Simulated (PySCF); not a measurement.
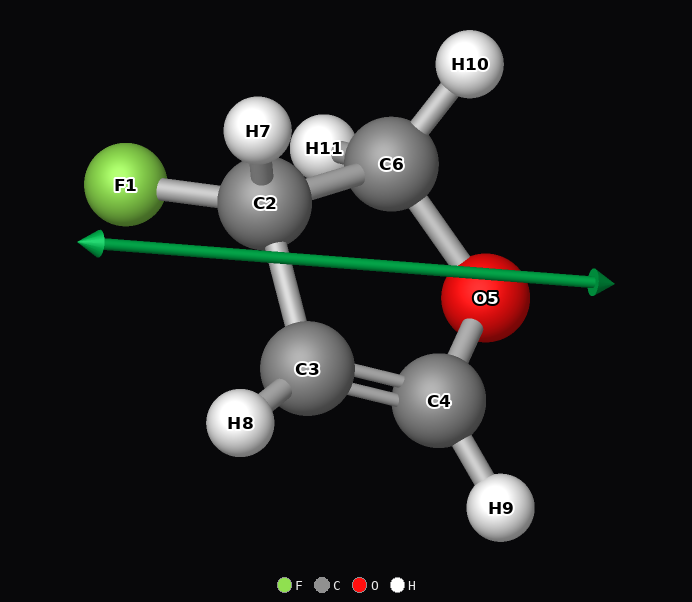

The double arrow shows the direction of the transition dipole to excited singlet state 1 (its length means nothing). Geometry: a distorted geometry made from a computed GFN2-xTB structure, not a minimum. Properties computed with TDDFT ωB97X-D/def2-SVPD, vertical, gas phase, core orbitals frozen in the response (PySCF 2.14.0).

### How is the transition polarised?

Nearly parallel to the C3–C4 bond.

### Give its energy, strength and character.

6.33 eV (196 nm), oscillator strength 0.16, mainly HOMO → LUMO (weight 0.95); transition dipole 2.59 D.

Cost: the TDDFT wB97X-D/def2-SVPD run behind this (11 atoms in its input) took 15 s (wall time) on one thread (processor not recorded).
